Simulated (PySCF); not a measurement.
# H4Si: the cost of one run

Program: PySCF 2.14.0. Level of theory: relaxation, HF, 6-31g*, and further levels as typed in the inputs. These are calculated values, not measurements.

## Step 1: Starting point

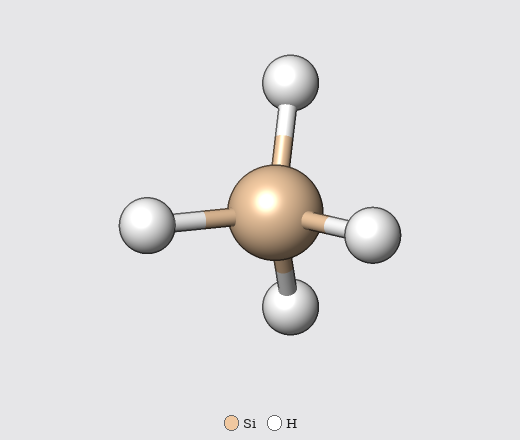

Start, viewed from a chosen angle; silicon light orange, hydrogen white.

Structure file:

```xyz
5

Si    0.0000    0.0000    0.0000
H     0.8545    0.8545    0.8545
H     0.8545   -0.8545   -0.8545
H    -0.8545    0.8545   -0.8545
H    -0.8545   -0.8545    0.8545
```

## Step 2: Relaxation: H4Si

run.py

```python
from pyscf import gto, scf
from pyscf.geomopt.geometric_solver import optimize
mol = gto.M(atom="mol.xyz", basis="6-31g*", verbose=4)
mf = scf.RHF(mol).run(conv_tol=1e-9)
m = optimize(mf, maxsteps=60)
print("optimised structure (A):")
for k in range(m.natm): print(m.atom_symbol(k), *(f"{x:.8f}" for x in m.atom_coords(unit="A")[k]))
```

The run is started by

```
$ python run.py
```

**Question.** How long does this run take on 4 threads of Intel Xeon Platinum 8488C (Sapphire Rapids), shared host?

About 1.9 s.
